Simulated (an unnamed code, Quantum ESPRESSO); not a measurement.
# Band edges of Ga2S2, 1 layer under strain, part 2 of 2

Aim: band edges, gap and stiffness of Ga2S2, 1 layer under biaxial strain.

Quantum ESPRESSO 7.5; plane-wave DFT, PBE, GBRV ultrasoft pseudopotentials; geometry by the unnamed code with PAW datasets.

So far: The structure; Geometry from the unnamed code.

### 3. Running the series

Under ESM bc1 levels count from the vacuum, or from the mean of the two vacuum levels where the sheet has a dipole, so band edges at unlike strains can be compared.

Level of this step: plane-wave DFT, PBE, GBRV ultrasoft pseudopotentials (Quantum ESPRESSO 7.5).

run.py reads:

```python
import json
import numpy as np
from ase import Atoms
from ase.calculators.espresso import Espresso, EspressoProfile

profile = EspressoProfile(command='mpirun -n 2 pw.x -nk 2', pseudo_dir='../pseudo')
pseudopotentials = {'Ga': 'ga_pbe_v1.4.uspp.F.UPF', 'S': 's_pbe_v1.4.uspp.F.UPF'}
system = {'ecutwfc': 40, 'ecutrho': 200, 'occupations': 'smearing', 'smearing': 'fd', 'degauss': 0.002}


def calculator(name, kpts, **extra):
    data = dict(control=dict(tprnfor=True, verbosity='high', disk_io='none'),
                system=system | extra,
                electrons=dict(conv_thr=1e-09, mixing_beta=0.4, mixing_mode='plain',
                               electron_maxstep=100))
    return Espresso(profile=profile, directory=name, pseudopotentials=pseudopotentials, kpts=kpts, input_data=data)


def centre(atoms):
    z = atoms.positions[:, 2]
    atoms.positions[:, 2] -= (z.max() + z.min()) / 2  # ESM wants the slab about z = 0
    return atoms

sheet = Atoms(
    ['S', 'Ga', 'Ga', 'S'],
    scaled_positions=[
        [0.3333333333, 0.6666666667, 0.3807026452],
        [0.0000000000, 0.0000000000, 0.4364344071],
        [0.0000000000, 0.0000000000, 0.5635656506],
        [0.3333333333, 0.6666666667, 0.6192972971]],
    cell=[
        [3.628642846427, 0.000000000000, 0.000000000000],
        [-1.814321423214, 3.142496886267, 0.000000000000],
        [0.000000000000, 0.000000000000, 19.438751610400]],
    pbc=True)

rows = []
for strain in [-0.03, -0.015, 0.0, 0.015, 0.03]:
    atoms = sheet.copy()
    atoms.set_cell(sheet.cell.array * [[1 + strain], [1 + strain], [1]], scale_atoms=True)
    atoms = centre(atoms)
    atoms.calc = calculator(f's{strain:+.3f}', (12, 12, 1), assume_isolated='esm', esm_bc='bc1', nbnd=29)
    energy = atoms.get_potential_energy()
    levels = np.array([atoms.calc.get_eigenvalues(kpt=i) for i in range(len(atoms.calc.get_ibz_k_points()))])
    top, bottom = levels[:, 24].max(), levels[:, 25].min()
    direct = (levels[:, 25] - levels[:, 24]).min()
    rows.append([strain, energy, top, bottom, direct])
    print(f'strain {strain:+.3f}: E = {energy:.5f} eV, valence top {top:.3f}, conduction bottom {bottom:.3f}, '
          f'gap {bottom - top:.3f}, least direct gap {direct:.3f} eV')

x, energy, top, bottom, direct = np.array(rows).T
area = np.linalg.norm(np.cross(*sheet.cell[:2]))
stiffness = np.polyfit(x, energy, 2)[0] / area * 16.0218  # C11 + C12, heights clamped
print(f'valence and conduction edges move by {np.polyfit(x, top, 1)[0]:.2f} and {np.polyfit(x, bottom, 1)[0]:.2f} eV per unit biaxial strain')
print(f'C11 + C12 with clamped heights: {stiffness:.1f} N/m')
json.dump(dict(rows=rows, stiffness=stiffness), open('result.json', 'w'))
```

Started as:

```console
$ OMP_NUM_THREADS=1 python run.py
```

The program printed:

```text
strain -0.030: E = -11960.26906 eV, valence top -6.239, conduction bottom -3.604, gap 2.635, least direct gap 3.086 eV
strain -0.015: E = -11960.34224 eV, valence top -6.233, conduction bottom -3.677, gap 2.556, least direct gap 2.766 eV
strain +0.000: E = -11960.36599 eV, valence top -6.228, conduction bottom -3.865, gap 2.363, least direct gap 2.470 eV
strain +0.015: E = -11960.34637 eV, valence top -6.232, conduction bottom -4.137, gap 2.095, least direct gap 2.198 eV
strain +0.030: E = -11960.28889 eV, valence top -6.242, conduction bottom -4.392, gap 1.849, least direct gap 1.952 eV
valence and conduction edges move by -0.03 and -13.58 eV per unit biaxial strain
C11 + C12 with clamped heights: 135.9 N/m
```

The input that ASE wrote for the first run, and its log:

```
&CONTROL
   verbosity        = 'high'
   tprnfor          = .true.
   disk_io          = 'none'
   pseudo_dir       = '../pseudo'
/
&SYSTEM
   nbnd             = 29
   ecutwfc          = 40
   ecutrho          = 200
   occupations      = 'smearing'
   degauss          = 0.002
   smearing         = 'fd'
   assume_isolated  = 'esm'
   esm_bc           = 'bc1'
   ntyp             = 2
   nat              = 4
   ibrav            = 0
/
&ELECTRONS
   electron_maxstep = 100
   conv_thr         = 1e-09
   mixing_mode      = 'plain'
   mixing_beta      = 0.4
/
&IONS
/
&CELL
/
&FCP
/
&RISM
/
ATOMIC_SPECIES
S 32.06 s_pbe_v1.4.uspp.F.UPF
Ga 69.723 ga_pbe_v1.4.uspp.F.UPF

K_POINTS automatic
12 12 1  0 0 0

CELL_PARAMETERS angstrom
3.51978356103419 0.00000000000000 0.00000000000000
-1.75989178051758 3.04822197967899 0.00000000000000
0.00000000000000 0.00000000000000 19.43875161040000

ATOMIC_POSITIONS angstrom
S -0.0000000002 2.0321479866 -2.3189910869  
Ga 0.0000000000 0.0000000000 -1.2356352105  
Ga 0.0000000000 0.0000000000 1.2356374538  
S -0.0000000002 2.0321479866 2.3189910869
```

```text
Program PWSCF v.7.5 starts
[citation notice left out]

     Parallel version (MPI & OpenMP), running on       2 processor cores
     Number of MPI processes:                 2
     Threads/MPI process:                     1

     MPI processes distributed on     1 nodes
[... 1 line left out ...]

Warning: card &CELL ignored
Warning: card &FCP ignored
Warning: card &RISM ignored

     Current dimensions of program PWSCF are:
     Max number of different atomic species (ntypx) = 10
     Max number of k-points (npk) =  40000
     Max angular momentum in pseudopotentials (lmaxx) =  4
     Message from routine setup:
     using ibrav=0 with symmetry is DISCOURAGED, use correct ibrav instead

     K-points division:     npool     =       2
     Subspace diagonalization in iterative solution of the eigenvalue problem:
     a serial algorithm will be used

     G-vector sticks info
     --------------------
     sticks:   dense  smooth     PW     G-vecs:    dense   smooth      PW
     Sum         595     499    151                66999    48213    8055

     Using Slab Decomposition

     bravais-lattice index     =            0
     lattice parameter (alat)  =       6.6514  a.u.
     unit-cell volume          =    1407.4323 (a.u.)^3
     number of atoms/cell      =            4
     number of atomic types    =            2
     number of electrons       =        50.00
     number of Kohn-Sham states=           29
     kinetic-energy cutoff     =      40.0000  Ry
     charge density cutoff     =     200.0000  Ry
     scf convergence threshold =      1.0E-09
     mixing beta               =       0.4000
     number of iterations used =            8  plain     mixing
     Exchange-correlation=  SLA  PW   PBX  PBC
                           (   1   4   3   4   0   0   0)

     Effective Screening Medium Method
     =================================
     Boundary Conditions: Vacuum-Slab-Vacuum
     total charge in unit cell        =   0.0000
     grid points for fit at edges     =        4

[... 10 lines left out ...]
     PseudoPot. # 1 for S  read from file:
     ../pseudo/s_pbe_v1.4.uspp.F.UPF
     Pseudo is Ultrasoft + core correction, Zval =  6.0
     Generated by new atomic code, or converted to UPF format
     Using radial grid of  907 points,  6 beta functions with:
                l(1) =   0
                l(2) =   0
                l(3) =   1
                l(4) =   1
                l(5) =   2
                l(6) =   2
     Q(r) pseudized with  8 coefficients,  rinner =    1.300   1.300   1.300
                                                       1.300   1.300

     PseudoPot. # 2 for Ga read from file:
     ../pseudo/ga_pbe_v1.4.uspp.F.UPF
     Pseudo is Ultrasoft + core correction, Zval = 19.0
     Generated by new atomic code, or converted to UPF format
     Using radial grid of  871 points,  6 beta functions with:
                l(1) =   0
[... 681 lines left out ...]
     estimated scf accuracy    <          5.9E-10 Ry
     smearing contrib. (-TS)   =      -0.00000000 Ry
     internal energy E=F+TS    =    -879.06363913 Ry

     The total energy is F=E-TS. E is the sum of the following terms:
     one-electron contribution =    2141.68896978 Ry
     hartree contribution      =   -1077.29750225 Ry
     xc contribution           =    -114.07838427 Ry
     ewald contribution        =   -1829.37672239 Ry

     convergence has been achieved in  16 iterations

     negative rho (up, down):  3.089E-04 0.000E+00

     Forces acting on atoms (cartesian axes, Ry/au):

     atom    1 type  1   force =    -0.00000000   -0.00000000   -0.01960178
     atom    2 type  2   force =     0.00000000    0.00000000    0.01947488
     atom    3 type  2   force =     0.00000000    0.00000000   -0.01947488
     atom    4 type  1   force =     0.00000000    0.00000000    0.01960178
     The non-local contrib.  to forces
     atom    1 type  1   force =     0.00000000   -0.00000000    0.26403502
     atom    2 type  2   force =     0.00000000    0.00000000   -0.52358925
     atom    3 type  2   force =     0.00000000   -0.00000000    0.52358925
     atom    4 type  1   force =    -0.00000000    0.00000000   -0.26403502
     The ionic contribution  to forces
     atom    1 type  1   force =     0.00000000   -0.00000000  -77.57496938
     atom    2 type  2   force =    -0.00000000    0.00000000 -131.76341709
     atom    3 type  2   force =    -0.00000000    0.00000000  131.76345087
     atom    4 type  1   force =     0.00000000   -0.00000000   77.57493560
     The local contribution  to forces
     atom    1 type  1   force =     0.00000000   -0.00000000   77.30536638
     atom    2 type  2   force =    -0.00000000   -0.00000000  132.30523411
     atom    3 type  2   force =    -0.00000000   -0.00000000 -132.30789835
     atom    4 type  1   force =     0.00000000   -0.00000000  -77.30536544
     The core correction contribution to forces
     atom    1 type  1   force =    -0.00000000    0.00000000   -0.01404466
     atom    2 type  2   force =     0.00000000   -0.00000000   -0.00006155
     atom    3 type  2   force =     0.00000000   -0.00000000    0.00000970
     atom    4 type  1   force =    -0.00000000    0.00000000    0.01404466
     The Hubbard contrib.    to forces
     atom    1 type  1   force =     0.00000000    0.00000000    0.00000000
     atom    2 type  2   force =     0.00000000    0.00000000    0.00000000
     atom    3 type  2   force =     0.00000000    0.00000000    0.00000000
     atom    4 type  1   force =     0.00000000    0.00000000    0.00000000
     The SCF correction term to forces
     atom    1 type  1   force =    -0.00000000    0.00000000   -0.00000557
     atom    2 type  2   force =    -0.00000000   -0.00000000   -0.00003249
     atom    3 type  2   force =    -0.00000000   -0.00000000    0.00003249
     atom    4 type  1   force =    -0.00000000    0.00000000    0.00000557

     Total force =     0.039077     Total SCF correction =     0.000047
     Message from routine punch:
     Nothing written, as per user request (disk_io='none')

[... 1 line left out ...]

[... 1 line left out ...]

[... 1 line left out ...]

[... 3 lines left out ...]

[... 1 line left out ...]

[... 2 lines left out ...]

[... 1 line left out ...]

[... 1 line left out ...]

=------------------------------------------------------------------------------=
   JOB DONE.
=------------------------------------------------------------------------------=
```

Numbers from this step:

```
biaxial stiffness : 135.9 N/m
```

The band edge from the vacuum level by biaxial strain:

```
biaxial strain (%)  valence top (eV)  conduction bottom (eV)
             -3.00             -6.24                   -3.60
             -1.50             -6.23                   -3.68
              0.00             -6.23                   -3.87
              1.50             -6.23                   -4.14
              3.00             -6.24                   -4.39
```

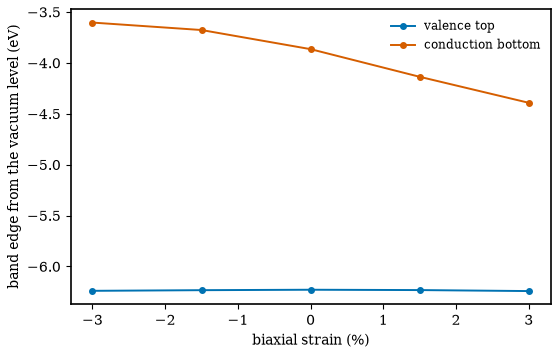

Band edge from the vacuum level, plotted against biaxial strain.

The gap by biaxial strain:

```
biaxial strain (%)  on the mesh (eV)  least direct (eV)
             -3.00              2.64               3.09
             -1.50              2.56               2.77
              0.00              2.36               2.47
              1.50              2.10               2.20
              3.00              1.85               1.95
```

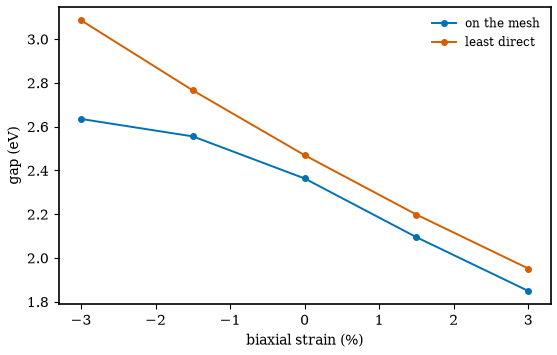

Gap, plotted against biaxial strain.

The energy over the lowest by biaxial strain:

```
biaxial strain (%)  energy over the lowest (meV)
             -3.00                          96.9
             -1.50                          23.7
              0.00                             0
              1.50                          19.6
              3.00                          77.1
```

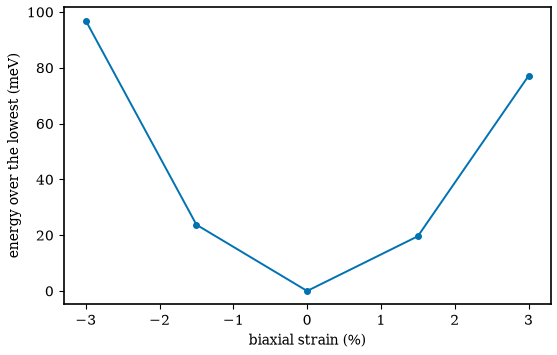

Energy over the lowest against biaxial strain.

### 4. Running the series: LDA, GBRV ultrasoft

Level of this step: plane-wave DFT, LDA, GBRV ultrasoft pseudopotentials (Quantum ESPRESSO 7.5).

run.py, as its differences from the input of step 3:

```diff
@@ -6,3 +6,3 @@
 profile = EspressoProfile(command='mpirun -n 2 pw.x -nk 2', pseudo_dir='../pseudo')
-pseudopotentials = {'Ga': 'ga_pbe_v1.4.uspp.F.UPF', 'S': 's_pbe_v1.4.uspp.F.UPF'}
+pseudopotentials = {'Ga': 'ga_lda_v1.4.uspp.F.UPF', 'S': 's_lda_v1.4.uspp.F.UPF'}
 system = {'ecutwfc': 40, 'ecutrho': 200, 'occupations': 'smearing', 'smearing': 'fd', 'degauss': 0.002}
```

Started as:

```console
$ OMP_NUM_THREADS=1 python run.py
```

The program printed:

```text
strain -0.030: E = -11949.98007 eV, valence top -6.444, conduction bottom -3.910, gap 2.534, least direct gap 2.907 eV
strain -0.015: E = -11949.96667 eV, valence top -6.435, conduction bottom -3.988, gap 2.447, least direct gap 2.589 eV
strain +0.000: E = -11949.90759 eV, valence top -6.428, conduction bottom -4.253, gap 2.175, least direct gap 2.295 eV
strain +0.015: E = -11949.80876 eV, valence top -6.428, conduction bottom -4.519, gap 1.910, least direct gap 2.028 eV
strain +0.030: E = -11949.67577 eV, valence top -6.435, conduction bottom -4.768, gap 1.668, least direct gap 1.787 eV
valence and conduction edges move by 0.16 and -14.97 eV per unit biaxial strain
C11 + C12 with clamped heights: 124.4 N/m
```

Read from the output:

```
biaxial stiffness : 124.4 N/m
```

Table of band edge from the vacuum level by biaxial strain:

```
biaxial strain (%)  valence top (eV)  conduction bottom (eV)
             -3.00             -6.44                   -3.91
             -1.50             -6.43                   -3.99
              0.00             -6.43                   -4.25
              1.50             -6.43                   -4.52
              3.00             -6.44                   -4.77
```

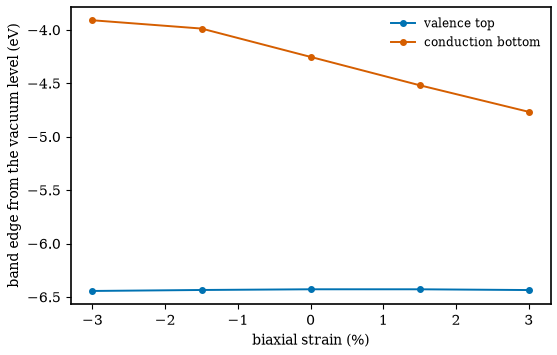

Band edge from the vacuum level, plotted against biaxial strain.

Gap against biaxial strain:

```
biaxial strain (%)  on the mesh (eV)  least direct (eV)
             -3.00              2.53               2.91
             -1.50              2.45               2.59
              0.00              2.17               2.29
              1.50              1.91               2.03
              3.00              1.67               1.79
```

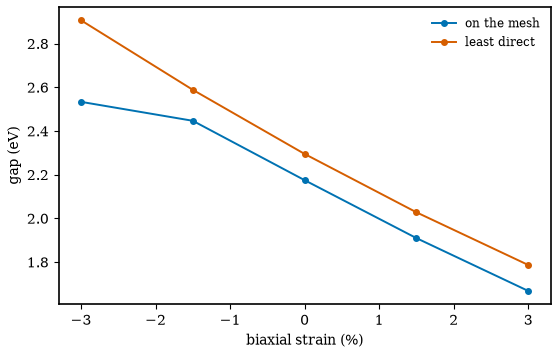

Gap, plotted against biaxial strain.

Energy over the lowest against biaxial strain:

```
biaxial strain (%)  energy over the lowest (meV)
             -3.00                             0
             -1.50                          13.4
              0.00                          72.5
              1.50                           171
              3.00                           304
```

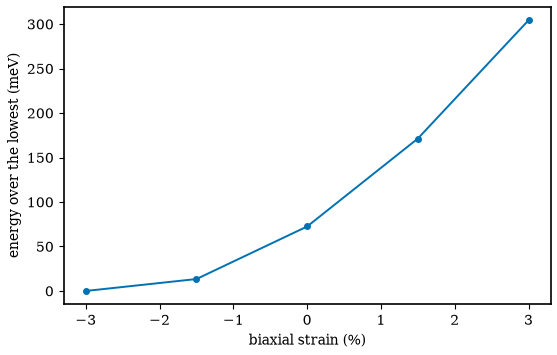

Energy over the lowest, plotted against biaxial strain.

### 5. A check by hand

Under equal strain ε in the plane, E = A (C11 + C12) ε². From the points at ±1.5 %: d²E/dε² = (23.75 + 19.62 − 2 × 0.00) meV / 0.015² = 193 eV, and 193/(2 × 11.403 Å²) × 16.02 = 135 N/m.

### 6. Results

| Property | Result |
| --- | --- |
| C11 + C12, heights clamped, PBE, GBRV ultrasoft | 136 N/m |
| gap on the mesh at zero strain, PBE, GBRV ultrasoft | 2.36 eV |
| valence top below the vacuum at zero strain, PBE, GBRV ultrasoft | 6.23 eV |
| shift of the valence top per unit biaxial strain, PBE, GBRV ultrasoft | -0.0 eV |
| C11 + C12, heights clamped, LDA, GBRV ultrasoft | 124 N/m |
| gap on the mesh at zero strain, LDA, GBRV ultrasoft | 2.17 eV |
| valence top below the vacuum at zero strain, LDA, GBRV ultrasoft | 6.43 eV |
| shift of the valence top per unit biaxial strain, LDA, GBRV ultrasoft | 0.2 eV |

In words: The sheet's biaxial stiffness comes to 136 N/m and its gap at zero strain to 2.36 eV (PBE, GBRV ultrasoft). From −3 % to +3 % the gap on the mesh goes from 2.64 to 1.85 eV; it is indirect at every strain. The conduction bottom bends along the series, so the script's straight-line slope describes it poorly. Heights are clamped under strain, which makes a sheet with several atomic planes too stiff. Zero strain is the PBE cell; under LDA the energy is lowest at or beyond the end of the range, so its stiffness is taken away from its own minimum. Semilocal gaps are too small. Spin-orbit coupling is left out; depending on the atoms that carry the levels of interest, it can split and shift them by some tens of meV.

[Logs are printed without paths, hosts, clocks, repeated set-up lines and the standing remarks that a program may print on its own settings, such as how far it seeks lower states.]

[Hosts, paths, dates, database ids (printed as entryN), source tags and the programs' standing remarks are cut or masked in the printed files.]

[Maps of the electrostatic potential energy from the unnamed code leave out the sawtooth potential of an applied field or a dipole correction, so their vacuum need not be flat; planar profiles and work functions include it.]
